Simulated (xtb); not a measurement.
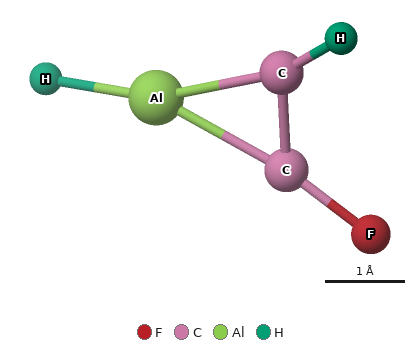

Figure 1. The starting structure (ball-and-stick view, seen at a tilt). Sticks mark near contacts.

## Run report: C2H2AlF, geometry relaxation (part 1 of 2)

The run: geometry relaxation of C2H2AlF, SMILES F[C]1=[CH][AlH]1. Method and program: GFN2-xTB, GBSA solvent dmso (xtb 6.7.1 later snapshot).

The geometry was optimised with GFN2-xTB.

Input (coord):
```
$coord
      0.065800263659     -3.767055645874      1.697843333931  f
     -0.340264086000     -1.450950615749      0.666374123327  c
      1.651639530184      0.078952757487     -0.091103696468  c
     -1.547950257726      1.727058499818     -0.726920948360  al
      3.651196537173     -0.369309176536      0.042877885768  h
     -3.480403090030      3.781323078115     -1.589070698198  h
$end
```

File detailed.inp:
```
$gbsa
   gbsagrid=tight
$end
```

Machine: 1 thread of Arm Neoverse V2, 24 GiB of memory available, shared host.

Launched with:
```bash
xtb coord --opt --input detailed.inp --gbsa dmso --gfn 2 > out.txt 2> xtb.err
```

What the program printed:
```
* xtb version 6.7.1
   ID    Z sym.   atoms
    1    9 f      1
    2    6 c      2, 3
    3   13 al     4
    4    1 h      5, 6

           -------------------------------------------------
          |                Calculation Setup                |
           -------------------------------------------------

          program call               : xtb coord --opt --input detailed.inp --gbsa dmso --gfn 2
          coordinate file            : coord
          omp threads                :                     1

           -------------------------------------------------
          |                 G F N 2 - x T B                 |
           -------------------------------------------------

      * Hamiltonian:
        H0-scaling (s, p, d)           1.850000    2.230000    2.230000
        zeta-weighting                 0.500000
      * Dispersion:
        s8                             2.700000
        a1                             0.520000
        a2                             5.000000
        s9                             5.000000
      * Repulsion:
        kExp                           1.500000    1.000000
        rExp                           1.000000
      * Coulomb:
        alpha                          2.000000
        third order                    shell-resolved
        anisotropic                    true
        a3                             3.000000
        a5                             4.000000
        cn-shift                       1.200000
        cn-exp                         4.000000
        max-rad                        5.000000

      * Solvation model:               GBSA
        Solvent                        dmso
        Parameter file                 internal GFN2-xTB/GBSA
        Dielectric constant                4.6680E+01
        Reference state                gsolv [1 M gas/solution]
        Free energy shift                  5.1617E-03 Eh       3.2390E+00 kcal/mol
        Temperature                        2.9815E+02 K
        Density                            1.1000E+00 kg/L
        Solvent mass                       7.8130E+01 g/mol
        Interaction kernel             Still
        Born radius scaling (c1)           1.6395E+00
        Born radii integrator          GBOBC
        Born offset                        2.2292E-03 a0       4.2127E-03 AA
        H-bond correction              true
        Ion screening                  false
        Surface tension                    1.0000E-05 Eh       1.5569E+01 dyn/cm
        Grid points                               974 per atom

          ...................................................
          :                      SETUP                      :
          :.................................................:
          :  # basis functions                  24          :
          :  # atomic orbitals                  23          :
          :  # shells                           11          :
          :  # electrons                        20          :
          :  max. iterations                   250          :
          :  Hamiltonian                  GFN2-xTB          :
          :  restarted?                      false          :
          :  GBSA solvation                   true          :
          :  PC potential                    false          :
          :  electronic temp.          300.0000000     K    :
          :  accuracy                    1.0000000          :
          :  -> integral cutoff          0.2500000E+02      :
          :  -> integral neglect         0.1000000E-07      :
          :  -> SCF convergence          0.1000000E-05 Eh   :
          :  -> wf. convergence          0.1000000E-03 e    :
          :  Broyden damping             0.4000000          :
          :  net charge                          0          :
          :  unpaired electrons                  0          :
          ...................................................

 iter      E             dE          RMSdq      gap      omega  full diag
   1    -10.9996590 -0.109997E+02  0.266E+01    2.91       0.0  T
   2    -11.0527085 -0.530495E-01  0.152E+01    2.17       1.0  T
   3    -10.8948117  0.157897E+00  0.630E+00    1.75       1.0  T
   4    -11.0433085 -0.148497E+00  0.301E+00    2.22       1.0  T
   5    -11.0672851 -0.239765E-01  0.117E+00    2.32       1.0  T
   6    -11.0683674 -0.108230E-02  0.100E+00    2.24       1.0  T
   7    -11.0683514  0.159304E-04  0.612E-01    2.16       1.0  T
   8    -11.0683348  0.166131E-04  0.213E-01    2.25       1.0  T
   9    -11.0685287 -0.193871E-03  0.621E-02    2.22       1.0  T
  10    -11.0685345 -0.577909E-05  0.129E-02    2.22       3.2  T
  11    -11.0685350 -0.542976E-06  0.385E-03    2.21      10.6  T
  12    -11.0685350 -0.617571E-08  0.211E-03    2.21      19.3  T
  13    -11.0685350 -0.128117E-08  0.142E-04    2.21     286.8  T
  14    -11.0685350 -0.185523E-10  0.770E-05    2.21     530.4  T

   *** convergence criteria satisfied after 14 iterations ***

         #    Occupation            Energy/Eh            Energy/eV
      -------------------------------------------------------------
         1        2.0000           -0.7974241             -21.6990
       ...           ...                  ...                  ...
         4        2.0000           -0.5233039             -14.2398
         5        2.0000           -0.5031288             -13.6908
         6        2.0000           -0.4944768             -13.4554
         7        2.0000           -0.4831699             -13.1477
         8        2.0000           -0.4006126             -10.9012
         9        2.0000           -0.3985702             -10.8456
        10        2.0000           -0.3708987             -10.0927 (HOMO)
        11                         -0.2895563              -7.8792 (LUMO)
        12                         -0.2414564              -6.5704
        13                         -0.2364627              -6.4345
        14                         -0.2339783              -6.3669
        15                         -0.1396595              -3.8003
       ...                                ...                  ...
        23                          1.3608391              37.0303
      -------------------------------------------------------------
                  HL-Gap            0.0813424 Eh            2.2134 eV
             Fermi-level           -0.3302275 Eh           -8.9859 eV

 SCC (total)                   0 d,  0 h,  0 min,  0.003 sec
 SCC setup                      ...        0 min,  0.000 sec (  7.782%)
 Dispersion                     ...        0 min,  0.000 sec (  0.672%)
 classical contributions        ...        0 min,  0.000 sec (  0.131%)
 integral evaluation            ...        0 min,  0.000 sec ( 12.717%)
 iterations                     ...        0 min,  0.002 sec ( 58.502%)
 molecular gradient             ...        0 min,  0.001 sec ( 18.684%)
 printout                       ...        0 min,  0.000 sec (  1.217%)

         :::::::::::::::::::::::::::::::::::::::::::::::::::::
         ::                     SUMMARY                     ::
         :::::::::::::::::::::::::::::::::::::::::::::::::::::
         :: total energy             -10.975660528984 Eh    ::
         :: w/o Gsasa/hb/shift       -10.971995400723 Eh    ::
         :: gradient norm              0.014483105121 Eh/a0 ::
         :: HOMO-LUMO gap              2.213439024866 eV    ::
         ::.................................................::
         :: SCC energy               -11.068534737792 Eh    ::
         :: -> isotropic ES            0.040273512122 Eh    ::
         :: -> anisotropic ES          0.002832217586 Eh    ::
         :: -> anisotropic XC         -0.010971485549 Eh    ::
         :: -> dispersion             -0.002315446559 Eh    ::
         :: -> Gsolv                  -0.008281696417 Eh    ::
         ::    -> Gelec               -0.004616568157 Eh    ::
         ::    -> Gsasa               -0.008672270386 Eh    ::
         ::    -> Ghb                 -0.000154596020 Eh    ::
         ::    -> Gshift               0.005161738145 Eh    ::
         :: repulsion energy           0.092874208808 Eh    ::
         :: add. restraining           0.000000000000 Eh    ::
         :: total charge              -0.000000000000 e     ::
         :::::::::::::::::::::::::::::::::::::::::::::::::::::

      -----------------------------------------------------------
     |                   =====================                   |
     |                        A N C O P T                        |
     |                   =====================                   |
     |               Approximate Normal Coordinate               |
     |                Rational Function Optimizer                |
      -----------------------------------------------------------

          ...................................................
          :                      SETUP                      :
          :.................................................:
          :   optimization level            normal          :
          :   max. optcycles                   200          :
          :   ANC micro-cycles                  20          :
          :   degrees of freedom                12          :
          :.................................................:
          :   RF solver                   davidson          :
          :   write xtbopt.log                true          :
          :   linear?                        false          :
          :   energy convergence         0.5000000E-05 Eh   :
          :   grad. convergence          0.1000000E-02 Eh/α :
          :   maximum RF displ.          1.0000000          :
          :   Hlow (freq-cutoff)         0.1000000E-01      :
          :   Hmax (freq-cutoff)         5.0000000          :
          :   S6 in model hess.         20.0000000          :
          ...................................................

generating ANC from exact Hessian ...
Using Lindh-Hessian (1995)
 Shifting diagonal of input Hessian by    1.0143894650033812E-002
 Lowest  eigenvalues of input Hessian
    0.010000    0.000000    0.000000    0.000000    0.000000    0.000000
    0.000000    0.020181    0.025608    0.073582    0.079205    0.161811
    0.191917    0.374090    0.590358    0.870711    1.331288    1.780997
 Highest eigenvalues
    0.191917    0.374090    0.590358    0.870711    1.331288    1.780997

........................................................................
.............................. CYCLE    1 ..............................
........................................................................

 iter      E             dE          RMSdq      gap      omega  full diag
   1    -11.0685350 -0.110685E+02  0.145E-05    2.21       0.0  T
   2    -11.0685350  0.284217E-13  0.135E-05    2.21    3031.8  T
   3    -11.0685350 -0.230926E-12  0.613E-06    2.21    6664.5  T
     SCC iter.                  ...        0 min,  0.000 sec
     gradient                   ...        0 min,  0.001 sec
 * total energy  :   -10.9756605 Eh     change       -0.2282619E-11 Eh
   gradient norm :     0.0144833 Eh/α   predicted     0.0000000E+00 (-100.00%)
   displ. norm   :     0.0202150 α      lambda       -0.2131351E-03
   maximum displ.:     0.0126097 α      in ANC's #9, #3, #7, ...

........................................................................
.............................. CYCLE    2 ..............................
........................................................................

 iter      E             dE          RMSdq      gap      omega  full diag
   1    -11.0678637 -0.110679E+02  0.111E-01    2.22       0.0  T
   2    -11.0678592  0.444602E-05  0.122E-01    2.20       1.0  T
   3    -11.0678993 -0.401041E-04  0.628E-02    2.21       1.0  T
   4    -11.0678992  0.822141E-07  0.418E-02    2.21       1.0  T
   5    -11.0678961  0.317385E-05  0.458E-02    2.20       1.0  T
   6    -11.0678999 -0.388073E-05  0.707E-03    2.21       5.8  T
   7    -11.0679000 -0.343823E-07  0.363E-03    2.21      11.2  T
   8    -11.0679000 -0.226372E-07  0.105E-03    2.21      38.8  T
   9    -11.0679000 -0.167674E-08  0.180E-04    2.21     226.7  T
  10    -11.0679000 -0.695355E-10  0.414E-05    2.21     987.0  T
     SCC iter.                  ...        0 min,  0.001 sec
     gradient                   ...        0 min,  0.000 sec
 * total energy  :   -10.9758233 Eh     change       -0.1627956E-03 Eh
   gradient norm :     0.0088666 Eh/α   predicted    -0.1066094E-03 ( -34.51%)
   displ. norm   :     0.0219280 α      lambda       -0.1504225E-03
   maximum displ.:     0.0130312 α      in ANC's #9, #7, #12, ...

........................................................................
.............................. CYCLE    3 ..............................
........................................................................

 iter      E             dE          RMSdq      gap      omega  full diag
   1    -11.0672711 -0.110673E+02  0.163E-01    2.22       0.0  T
   2    -11.0672460  0.251419E-04  0.210E-01    2.19       1.0  T
   3    -11.0673390 -0.930768E-04  0.970E-02    2.20       1.0  T
   4    -11.0673328  0.625496E-05  0.642E-02    2.20       1.0  T
   5    -11.0673391 -0.630514E-05  0.429E-02    2.19       1.0  T
   6    -11.0673417 -0.264474E-05  0.958E-03    2.20       4.3  T
   7    -11.0673419 -0.142684E-06  0.224E-03    2.20      18.2  T
   8    -11.0673419 -0.897256E-08  0.764E-04    2.20      53.5  T
   9    -11.0673419 -0.512943E-09  0.364E-04    2.20     112.3  T
     SCC iter.                  ...        0 min,  0.001 sec
     gradient                   ...        0 min,  0.000 sec
 * total energy  :   -10.9759065 Eh     change       -0.8318866E-04 Eh
   gradient norm :     0.0023153 Eh/α   predicted    -0.7524670E-04 (  -9.55%)
   displ. norm   :     0.0080880 α      lambda       -0.7557321E-05
   maximum displ.:     0.0059513 α      in ANC's #3, #1, #7, ...

........................................................................
.............................. CYCLE    4 ..............................
........................................................................
```

Run time: the xtb run behind this (6 atoms in its input) needed 0.03 s (wall time) on one thread of Arm Neoverse V2. The machine was shared with other jobs.
